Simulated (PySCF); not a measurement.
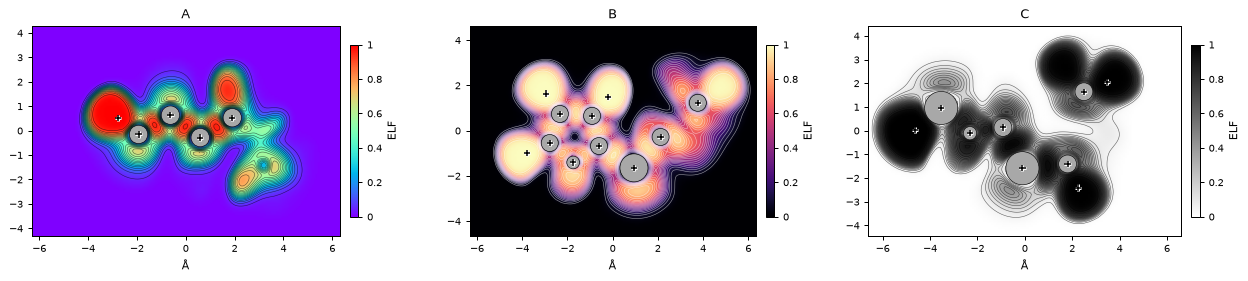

The electron localisation function of 3 systems, each on a plane through atoms (crosses mark nuclei in the plane; grey discs cover the cores).

All numbers below come from PBE0/pcSseg-1, SCF density, gas phase, non-relativistic (PySCF).

System 1: C₇H₁₂O₂S, the plane of atoms C1, C2 and C3. Geometry: GFN2-xTB.

```xyz
22

C     2.8001    0.1732   -0.3011
C     1.5176    0.1959   -1.1252
C     0.2757    0.3191   -0.2421
C    -0.0053   -0.9502    0.5821
C    -1.3628   -1.4236    0.0418
O    -1.4776   -0.8753   -1.2354
C    -1.0097    0.4411   -1.0958
O    -1.9950    1.2676   -0.5239
C    -2.3350    0.9720    0.7921
S    -2.7565   -0.7942    1.0681
H     2.8788    1.0751    0.3021
H     2.8259   -0.6854    0.3654
H     3.6665    0.1222   -0.9553
H     1.5485    1.0483   -1.8076
H     1.4413   -0.7118   -1.7279
H     0.3808    1.2073    0.3861
H     0.7449   -1.7161    0.3880
H    -0.0476   -0.7674    1.6541
H    -1.4897   -2.5032   -0.0150
H    -0.8469    0.8502   -2.0957
H    -3.2307    1.5462    1.0272
H    -1.5338    1.2285    1.4964
```

System 2: C₅H₁₄OSi₂ (SMILES C/C=C\C[SiH2]CO[SiH3]), the plane of atoms C4, Si5 and C6. Geometry: GFN2-xTB.

```tsv
atom	x (Å)	y (Å)	z (Å)
C	-2.3386	1.2582	-0.7906
C	-2.3237	0.8020	0.6321
C	-1.9646	-0.3918	1.0834
C	-1.4764	-1.5493	0.2783
Si	0.4369	-1.6382	0.2482
C	1.1562	-0.0224	-0.4621
O	2.5582	-0.1911	-0.4492
Si	3.7113	0.8342	-0.9349
H	-1.9626	0.4971	-1.4668
H	-1.7237	2.1513	-0.8999
H	-3.3543	1.5216	-1.0877
H	-2.6575	1.5491	1.3416
H	-1.9967	-0.5707	2.1504
H	-1.8604	-1.5011	-0.7400
H	-1.8548	-2.4726	0.7161
H	0.9617	-1.8152	1.6058
H	0.8599	-2.7543	-0.6060
H	0.8264	0.1798	-1.4861
H	0.8866	0.8537	0.1359
H	3.5428	1.1941	-2.3480
H	3.6853	2.0776	-0.1560
H	4.8777	0.0074	-0.6785
```

System 3: C₉H₉O₂P, the plane of atoms P2, C8 and C9. Geometry: PBE0-D3(BJ)/def2-SVP.

```yaml
atoms:
  - { symbol: C, position_ang: [-0.4165, -2.3879, 0.6099] }
  - { symbol: P, position_ang: [-0.4806, -1.6305, -1.0789] }
  - { symbol: C, position_ang: [-1.9157, -0.5406, -0.9043] }
  - { symbol: C, position_ang: [-2.9428, -0.2937, -1.7767] }
  - { symbol: C, position_ang: [-3.8166, 0.6327, -1.1322] }
  - { symbol: C, position_ang: [-3.2567, 0.8750, 0.0880] }
  - { symbol: O, position_ang: [-2.1174, 0.1775, 0.2353] }
  - { symbol: C, position_ang: [0.8378, -0.3851, -0.9055] }
  - { symbol: C, position_ang: [0.8705, 0.9796, -0.7963] }
  - { symbol: C, position_ang: [2.2514, 1.3474, -0.7823] }
  - { symbol: C, position_ang: [2.9508, 0.1819, -0.8810] }
  - { symbol: O, position_ang: [2.1072, -0.8656, -0.9604] }
  - { symbol: H, position_ang: [-1.1814, -3.1750, 0.6807] }
  - { symbol: H, position_ang: [0.5731, -2.8514, 0.7353] }
  - { symbol: H, position_ang: [-0.5739, -1.6407, 1.4001] }
  - { symbol: H, position_ang: [-3.0499, -0.7319, -2.7668] }
  - { symbol: H, position_ang: [-4.7396, 1.0586, -1.5194] }
  - { symbol: H, position_ang: [-3.5506, 1.4980, 0.9295] }
  - { symbol: H, position_ang: [0.0069, 1.6359, -0.7247] }
  - { symbol: H, position_ang: [2.6692, 2.3490, -0.7053] }
  - { symbol: H, position_ang: [4.0120, -0.0531, -0.9048] }
```

> Which map belongs to which system?

Panel A is system 1, C₇H₁₂O₂S: the plane holds C and H. C–C (1.52 Å): the ELF peaks at about 0.95 between the atoms: a shared electron pair. Panel B is system 3, C₉H₉O₂P: the plane holds P, C, O and H. C–O (1.36 Å): the ELF peaks at about 0.90 between the atoms (a polar covalent bond). Panel C is system 2, C₅H₁₄OSi₂: the plane holds C, Si, O and H. C–O (1.41 Å): the ELF peaks at about 0.90 between the atoms, as expected for a shared but strongly polarised pair.

Timing: 3 timed runs behind this (PBE0/pcSseg-1 NMR shielding; inputs of 21 to 22 atoms) took 55 to 86 s of wall time each, on one thread of Arm Neoverse V1 or Arm Neoverse V2. The hosts were shared with other jobs, which can slow a run.
